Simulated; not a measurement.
# Relaxation around La on the Al site in AlN

La on the Al site in AlN, a crystal with space group F4̄3m: charge state −1, in a supercell of 54 atoms whose total spin moment was set to 1 μB. The atoms were relaxed with r²SCAN.

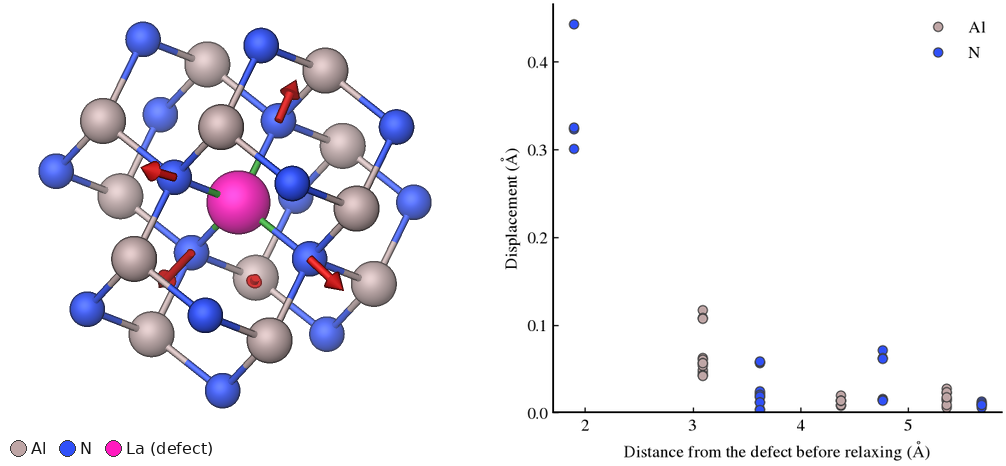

Left: the surroundings of the defect before relaxing, with arrows 3 times as long as the displacements. Right: how far each other atom moves.

The nearest neighbours of the La atom are four N. Their distance from it grows from 1.89 to 2.24 Å on average. The largest displacement of another atom is 0.44 Å; beyond 4.6 Å, half the shortest distance between a defect and its periodic image, no atom moves by more than 0.08 Å.

Measured cost: 2.7 min on 4 threads of Intel Xeon Platinum 8559C (Emerald Rapids), shared host (relaxation of atoms, r2SCAN, spin-polarised, LaAl26N27, 54 atoms, charge -1, k-mesh 1×1×1, cutoff 500 eV).
